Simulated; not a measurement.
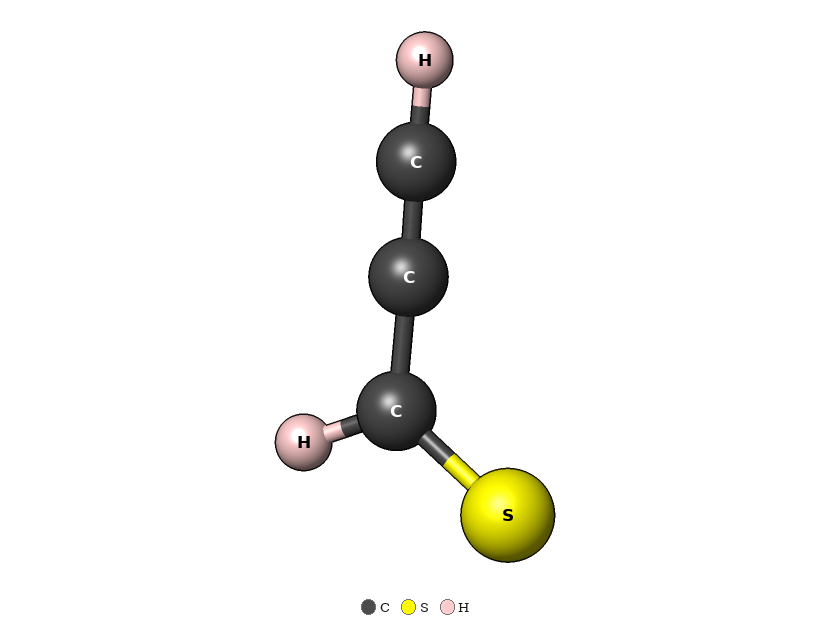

The picture shows the input geometry.

Input:

```yaml
crystal:
  periodic: [false, false, false]
  atoms:
    - {symbol: C, position_ang: [0.360315, 0.996408, -1.147547]}
    - {symbol: C, position_ang: [0.108183, 0.231079, -0.251830]}
    - {symbol: C, position_ang: [-0.162111, -0.648935, 0.813270]}
    - {symbol: S, position_ang: [-1.299905, -1.798328, 0.794091]}
    - {symbol: H, position_ang: [0.569560, 1.665003, -1.949704]}
    - {symbol: H, position_ang: [0.465958, -0.509127, 1.695621]}
basis:
  gaussian: {orbitals: "6-31G*"}
hamiltonian: {xc: {name: revPBE}}
md: {timestep: 1 fs, n_steps: 30, ensemble: nve, temperature: 1000, initial_velocities: maxwell_boltzmann, seed: 949}
```

Command:

```sh
dft run in.yaml --threads 2 --pin off --events-out ev --progress --plain --max-ram 4352MiB
```

Output (its end):

```
mean field -13972.56796450 eV, -513.4824017487 hartree, gradient 2.6e-5 eV, S^2 0.000000; 1 other end points of the search recorded, 0 dependent functions left out
the calculation of the forces begins
reference -13972.56799600 eV, -513.4824029061 hartree; 18, 18 occupied and 50, 50 virtual orbitals, 783 factors
md step    30: t =    30.00 fs  T =   401.7 K  F+E_penalty+E_count = -13972.56796450 eV  E_kin = 0.207712 eV  conserved = -13972.36025241 eV  (29 SCF iters)
Total energy: -13972.56799600 eV, -513.4824029061 hartree
Atom 0 at     0.295422     0.931771    -1.189058 Å, force     0.188680     1.226134    -1.370539 eV/Å
Atom 1 at     0.204884     0.287554    -0.170748 Å, force    -1.461012    -2.054938     1.507271 eV/Å
Atom 2 at    -0.178493    -0.672764     0.861115 Å, force     4.076600     3.036530     0.238714 eV/Å
Atom 3 at    -1.303169    -1.784516     0.764006 Å, force    -1.642902    -1.553395     0.097995 eV/Å
Atom 4 at     0.340996     1.590690    -2.026717 Å, force     0.216274     0.195494    -0.270674 eV/Å
Atom 5 at     0.614503    -0.492925     1.687890 Å, force    -1.377641    -0.849825    -0.202768 eV/Å
Dipole moment:     0.244204     0.336315    -0.145957 e Å
```

Self-consistency was reached.

The run behind this (6 atoms in its input) took 19 s of wall time on 2 threads of Arm Neoverse V2. The host was shared with other jobs. The program was a development build.
